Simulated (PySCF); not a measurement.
# Geometry relaxation of C₂H₈O₂Si

System: C₂H₈O₂Si (silane, dimethoxy-), SMILES CO[SiH2]OC.
Method: PBE0-D3(BJ)/def2-SVP geometry optimisation, gas phase (PySCF 2.14.0).

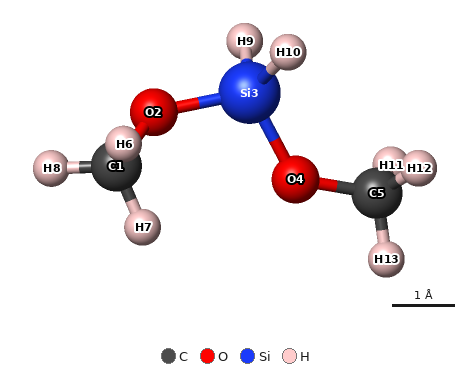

*The input geometry (ball-and-stick view, seen at a tilt; atoms are numbered from 1 in the order of the input).*

Bond lengths as drawn: C–H 1.09 Å, C–O 1.39 to 1.40 Å, H–Si 1.45 to 1.47 Å and O–Si 1.61 to 1.63 Å.

### Input
```
{"job": {"xc": "PBE0", "basis": "def2-SVP", "d3": "d3bj", "grid": 1, "kind": "geom"}, "charge": 0, "multiplicity": 1}
C      2.328384     0.376503    -0.208186
O      1.539115    -0.505247     0.533707
Si    -0.004968    -0.391761     0.979172
O     -0.879178    -0.117535    -0.363375
C     -2.265042    -0.052507    -0.497844
H      2.523999     1.289192     0.360779
H      1.839707     0.643663    -1.147088
H      3.275632    -0.121069    -0.422482
H     -0.212716    -1.714718     1.547320
H     -0.249250     0.699728     1.929566
H     -2.726065    -1.002057    -0.214363
H     -2.684348     0.736423     0.131909
H     -2.494045     0.160359    -1.543162
```

The first line tells a small driver script what to run in PySCF; the rest is the geometry in Å.

Run on 1 CPU thread, shared host.

Launched with:
```bash
OMP_NUM_THREADS=1 python <driver script> task.json out
```

### The program's output
```
step   0  E = -520.36867182  max force = 0.024117
step   1  E = -520.37289395  max force = 0.003839
step   2  E = -520.37318419  max force = 0.000513
step   3  E = -520.37325643  max force = 0.000583
step   4  E = -520.37333779  max force = 0.001125
step   5  E = -520.37338823  max force = 0.000931
step   6  E = -520.37343493  max force = 0.000340
step   7  E = -520.37346692  max force = 0.000431
step   8  E = -520.37349060  max force = 0.000585
step   9  E = -520.37350522  max force = 0.000451
step  10  E = -520.37351294  max force = 0.000151
optimisation converged
```

### Trajectory as extended XYZ (Å, eV, eV/Å), 11 frames, from step=0 to step=10
```
13
Properties=species:S:1:pos:R:3:forces:R:3 step=0 energy=-14159.95280
C     2.3284    0.3765   -0.2082   -0.2851  -0.2715   0.2997
O     1.5391   -0.5052    0.5337    1.2401  -0.0564  -0.2812
Si   -0.0050   -0.3918    0.9792   -0.0299  -0.1922   0.3713
O    -0.8792   -0.1175   -0.3634   -0.3825   0.1289  -0.8194
C    -2.2650   -0.0525   -0.4978    0.4901  -0.0153   0.0552
H     2.5240    1.2892    0.3608    0.1736   0.3803   0.1094
H     1.8397    0.6437   -1.1471   -0.0931   0.1321  -0.3799
H     3.2756   -0.1211   -0.4225    0.3129  -0.0208  -0.1259
H    -0.2127   -1.7147    1.5473   -0.4720  -0.5382   0.4296
H    -0.2492    0.6997    1.9296   -0.1240   0.3976   0.4302
H    -2.7261   -1.0021   -0.2144   -0.3122  -0.3228   0.0187
H    -2.6843    0.7364    0.1319   -0.2927   0.3168   0.1537
H    -2.4941    0.1604   -1.5432   -0.2253   0.0615  -0.2615
13
Properties=species:S:1:pos:R:3:forces:R:3 step=1 energy=-14160.06769
C     2.3223    0.4290   -0.2235    0.0973   0.0697  -0.0607
O     1.6197   -0.5151    0.5319   -0.1852  -0.1773   0.0795
Si    0.0344   -0.4540    0.9832   -0.0613   0.1974  -0.0331
O    -0.8630   -0.1747   -0.3853    0.1193  -0.0297   0.0135
C    -2.2510   -0.0815   -0.4910   -0.0690  -0.0131   0.0080
H     2.4967    1.3652    0.3402   -0.0382  -0.0314   0.0004
H     1.7998    0.6839   -1.1627   -0.0155  -0.0238   0.0460
H     3.3065    0.0056   -0.4829   -0.0474   0.0316   0.0077
H    -0.3280   -1.7553    1.6121    0.1180  -0.0193  -0.0460
H    -0.2107    0.6597    1.9593    0.0219  -0.0171  -0.0409
H    -2.7543   -1.0281   -0.2144    0.0193   0.0320   0.0001
H    -2.6705    0.7236    0.1428    0.0251  -0.0171  -0.0111
H    -2.5162    0.1429   -1.5369    0.0159  -0.0019   0.0364
13
Properties=species:S:1:pos:R:3:forces:R:3 step=2 energy=-14160.07559
C     2.3092    0.4293   -0.2155    0.0013  -0.0012  -0.0201
O     1.6185   -0.5438    0.5202   -0.0264  -0.0132   0.0099
Si    0.0363   -0.4567    0.9730    0.0062  -0.0035  -0.0209
O    -0.8551   -0.1871   -0.3999    0.0152  -0.0146   0.0201
C    -2.2447   -0.0782   -0.4895   -0.0210  -0.0051  -0.0050
H     2.4547    1.3592    0.3643   -0.0139   0.0013   0.0089
H     1.7829    0.6835   -1.1519    0.0006   0.0013   0.0103
H     3.3026    0.0332   -0.4754   -0.0037   0.0065   0.0053
H    -0.2949   -1.7658    1.6018    0.0074   0.0202  -0.0053
H    -0.2037    0.6665    1.9364    0.0065  -0.0047  -0.0191
H    -2.7537   -1.0186   -0.2057    0.0064   0.0143   0.0020
H    -2.6472    0.7319    0.1477    0.0157  -0.0026  -0.0002
H    -2.5185    0.1479   -1.5319    0.0056   0.0012   0.0141
13
Properties=species:S:1:pos:R:3:forces:R:3 step=3 energy=-14160.07755
C     2.3005    0.4347   -0.2149   -0.0085  -0.0185   0.0003
O     1.6225   -0.5641    0.5000    0.0194   0.0247  -0.0148
Si    0.0429   -0.4722    0.9588    0.0114  -0.0300   0.0009
O    -0.8541   -0.2115   -0.4109   -0.0245  -0.0086  -0.0001
C    -2.2431   -0.0755   -0.4808    0.0117  -0.0066  -0.0057
H     2.4159    1.3597    0.3792   -0.0039   0.0062   0.0064
H     1.7785    0.6889   -1.1531    0.0024   0.0049  -0.0052
H     3.3055    0.0653   -0.4674    0.0074   0.0025   0.0026
H    -0.2813   -1.7766    1.5978   -0.0108   0.0069   0.0089
H    -0.1902    0.6610    1.9109    0.0002   0.0030  -0.0017
H    -2.7649   -1.0056   -0.1890   -0.0062   0.0031   0.0038
H    -2.6196    0.7423    0.1618    0.0050   0.0080   0.0065
H    -2.5265    0.1555   -1.5190   -0.0035   0.0044  -0.0018
13
Properties=species:S:1:pos:R:3:forces:R:3 step=4 energy=-14160.07977
C     2.2923    0.4430   -0.2224   -0.0178  -0.0254   0.0074
O     1.6293   -0.5953    0.4506    0.0451   0.0579  -0.0221
Si    0.0559   -0.5049    0.9301    0.0084  -0.0449   0.0122
O    -0.8648   -0.2633   -0.4267   -0.0433  -0.0009  -0.0121
C    -2.2483   -0.0659   -0.4552    0.0216  -0.0077  -0.0092
H     2.3517    1.3594    0.3935    0.0056   0.0056   0.0004
H     1.7894    0.6972   -1.1710    0.0084   0.0041  -0.0117
H     3.3180    0.1178   -0.4496    0.0130  -0.0028   0.0013
H    -0.2521   -1.8011    1.5904   -0.0149  -0.0090   0.0174
H    -0.1645    0.6434    1.8664   -0.0040   0.0075   0.0126
H    -2.8008   -0.9718   -0.1454   -0.0127  -0.0019   0.0047
H    -2.5681    0.7682    0.1970   -0.0008   0.0119   0.0090
H    -2.5521    0.1763   -1.4847   -0.0088   0.0056  -0.0099
13
Properties=species:S:1:pos:R:3:forces:R:3 step=5 energy=-14160.08114
C     2.2885    0.4482   -0.2407   -0.0152  -0.0154   0.0107
O     1.6337   -0.6142    0.4012    0.0397   0.0479  -0.0127
Si    0.0672   -0.5376    0.9051    0.0067  -0.0278   0.0124
O    -0.8847   -0.3144   -0.4334   -0.0413  -0.0006  -0.0110
C    -2.2576   -0.0518   -0.4222    0.0189  -0.0059  -0.0092
H     2.3006    1.3606    0.3842    0.0093   0.0032  -0.0062
H     1.8102    0.6973   -1.2033    0.0084  -0.0001  -0.0114
H     3.3304    0.1551   -0.4360    0.0099  -0.0043  -0.0005
H    -0.2166   -1.8293    1.5835   -0.0062  -0.0162   0.0126
H    -0.1447    0.6194    1.8331   -0.0087   0.0062   0.0155
H    -2.8428   -0.9298   -0.0928   -0.0112  -0.0025   0.0038
H    -2.5180    0.7977    0.2367   -0.0021   0.0103   0.0069
H    -2.5802    0.2024   -1.4430   -0.0083   0.0052  -0.0108
13
Properties=species:S:1:pos:R:3:forces:R:3 step=6 energy=-14160.08241
C     2.2853    0.4488   -0.2727   -0.0062   0.0086   0.0085
O     1.6356   -0.6240    0.3543    0.0174   0.0047   0.0017
Si    0.0774   -0.5739    0.8862   -0.0022   0.0047   0.0049
O    -0.9136   -0.3718   -0.4281   -0.0175  -0.0037   0.0084
C    -2.2678   -0.0288   -0.3801    0.0039  -0.0015  -0.0061
H     2.2559    1.3659    0.3453    0.0076   0.0000  -0.0101
H     1.8347    0.6813   -1.2529    0.0036  -0.0066  -0.0046
H     3.3403    0.1799   -0.4310    0.0008  -0.0038  -0.0025
H    -0.1690   -1.8663    1.5782    0.0090  -0.0124  -0.0015
H    -0.1349    0.5854    1.8129   -0.0102   0.0018   0.0072
H    -2.8942   -0.8692   -0.0288   -0.0032   0.0014  -0.0003
H    -2.4588    0.8374    0.2814   -0.0008   0.0036   0.0002
H    -2.6046    0.2396   -1.3929   -0.0023   0.0031  -0.0058
13
Properties=species:S:1:pos:R:3:forces:R:3 step=7 energy=-14160.08328
C     2.2780    0.4417   -0.3053    0.0037   0.0174   0.0056
O     1.6360   -0.6265    0.3351   -0.0043  -0.0222   0.0100
Si    0.0840   -0.5990    0.8874   -0.0060   0.0209  -0.0061
O    -0.9345   -0.4116   -0.4085    0.0053  -0.0032   0.0193
C    -2.2697   -0.0035   -0.3495   -0.0078   0.0004  -0.0015
H     2.2303    1.3713    0.2926    0.0014  -0.0014  -0.0082
H     1.8378    0.6482   -1.2960   -0.0040  -0.0086   0.0013
H     3.3387    0.1837   -0.4454   -0.0064  -0.0016  -0.0033
H    -0.1278   -1.8961    1.5823    0.0137  -0.0024  -0.0087
H    -0.1364    0.5572    1.8173   -0.0047  -0.0031  -0.0014
H    -2.9321   -0.8112    0.0130    0.0034   0.0057  -0.0036
H    -2.4126    0.8741    0.3094    0.0019  -0.0027  -0.0039
H    -2.6042    0.2755   -1.3606    0.0038   0.0007   0.0005
13
Properties=species:S:1:pos:R:3:forces:R:3 step=8 energy=-14160.08393
C     2.2603    0.4274   -0.3421    0.0089   0.0150   0.0043
O     1.6373   -0.6313    0.3312   -0.0155  -0.0301   0.0132
Si    0.0915   -0.6213    0.9023   -0.0014   0.0214  -0.0105
O    -0.9478   -0.4442   -0.3783    0.0161  -0.0006   0.0178
C    -2.2615    0.0278   -0.3232   -0.0136   0.0007   0.0003
H     2.2038    1.3731    0.2290   -0.0033  -0.0013  -0.0048
H     1.8129    0.5992   -1.3362   -0.0092  -0.0064   0.0043
H     3.3239    0.1800   -0.4807   -0.0074  -0.0002  -0.0038
H    -0.0883   -1.9235    1.5964    0.0082   0.0057  -0.0101
H    -0.1366    0.5304    1.8366    0.0011  -0.0054  -0.0072
H    -2.9617   -0.7460    0.0416    0.0060   0.0066  -0.0044
H    -2.3636    0.9139    0.3319    0.0040  -0.0055  -0.0039
H    -2.5814    0.3179   -1.3362    0.0061   0.0000   0.0047
13
Properties=species:S:1:pos:R:3:forces:R:3 step=9 energy=-14160.08432
C     2.2366    0.4050   -0.3757    0.0070   0.0072   0.0019
O     1.6398   -0.6397    0.3421   -0.0147  -0.0232   0.0113
Si    0.0983   -0.6368    0.9256    0.0024   0.0117  -0.0085
O    -0.9506   -0.4609   -0.3463    0.0161  -0.0020   0.0039
C    -2.2449    0.0625   -0.3052   -0.0098  -0.0003   0.0015
H     2.1832    1.3668    0.1680   -0.0037  -0.0002  -0.0008
H     1.7649    0.5421   -1.3640   -0.0088  -0.0011   0.0041
H     3.2991    0.1638   -0.5312   -0.0044  -0.0004  -0.0029
H    -0.0634   -1.9432    1.6156   -0.0007   0.0095  -0.0046
H    -0.1332    0.5107    1.8643    0.0042  -0.0039  -0.0070
H    -2.9779   -0.6839    0.0514    0.0037   0.0049  -0.0030
H    -2.3195    0.9513    0.3497    0.0044  -0.0035  -0.0008
H    -2.5424    0.3651   -1.3214    0.0044   0.0013   0.0050
13
Properties=species:S:1:pos:R:3:forces:R:3 step=10 energy=-14160.08453
C     2.2146    0.3782   -0.3958    0.0013  -0.0024   0.0002
O     1.6416   -0.6520    0.3624   -0.0034  -0.0041   0.0040
Si    0.1007   -0.6443    0.9481    0.0054  -0.0028  -0.0002
O    -0.9446   -0.4636   -0.3254    0.0058  -0.0043  -0.0062
C    -2.2244    0.0949   -0.2999   -0.0039  -0.0028  -0.0003
H     2.1755    1.3513    0.1285   -0.0002   0.0000   0.0022
H     1.7113    0.4929   -1.3712   -0.0042   0.0033   0.0014
H     3.2720    0.1350   -0.5790    0.0003  -0.0013  -0.0011
H    -0.0614   -1.9511    1.6364   -0.0075   0.0078   0.0017
H    -0.1302    0.5026    1.8871    0.0022   0.0004  -0.0050
H    -2.9819   -0.6345    0.0395   -0.0008   0.0027  -0.0012
H    -2.2851    0.9801    0.3609    0.0038   0.0005   0.0025
H    -2.4979    0.4129   -1.3180    0.0011   0.0031   0.0019
```

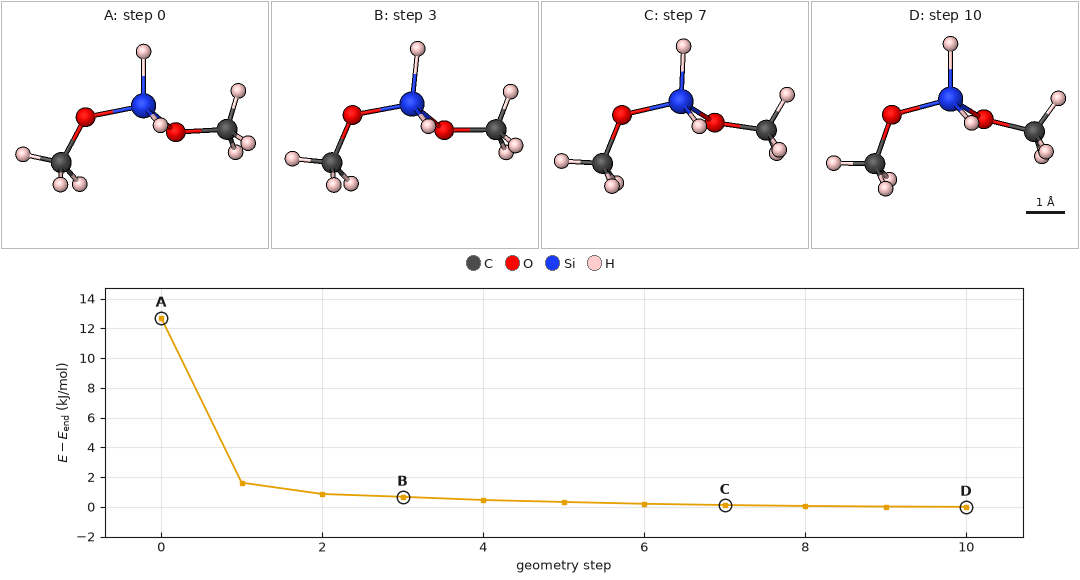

*Frames of the relaxation (ball-and-stick view, seen at a tilt) above the curves, on which the letters mark them (steps are counted from 0).*

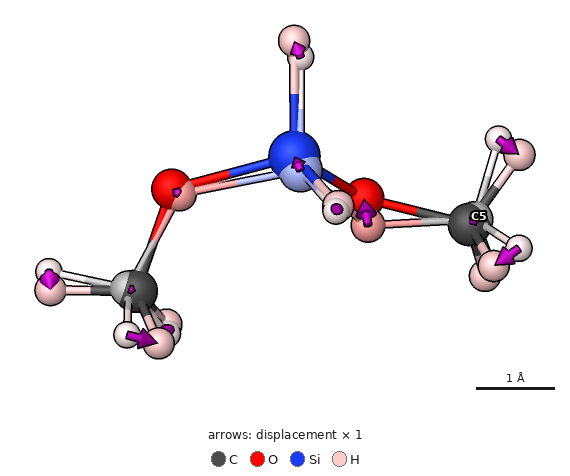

*Start (faint) and end (solid) with the displacements as pink arrows, at true length (ball-and-stick view, seen at a tilt). The two geometries are laid on each other by the best rigid fit.*

The largest move after the best rigid fit is that of H6, 0.43 Å. Largest moves by element: H 0.43 Å, O 0.39 Å, Si 0.21 Å, C 0.10 Å. Among the contacts that change: O2–Si3 1.611 → 1.649 Å, Si3–H10 1.468 → 1.500 Å, Si3–O4 1.625 → 1.657 Å, Si3–H9 1.455 → 1.486 Å. Among the angles that change: C1–O2–Si3 130.1° → 124.8°, O2–Si3–H9 100.4° → 105.2°, H9–Si3–H10 113.6° → 111.4°. Over 10 geometry steps the energy falls by 12.7 kJ/mol. The largest force component goes from 1.2 to 0.0078 eV/Å. (Atoms are counted from 1 in the order of the input.)

### Key numbers

| quantity | value |
| --- | --- |
| outcome | converged |
| total energy | −520.373513 hartree |
| dipole moment | 1.76 D |
| point group | C1 |
| wall time | 54 s |
| peak memory | 0.47 GiB |

Hardware: one thread of AMD EPYC 7R43. The machine was shared with other jobs.
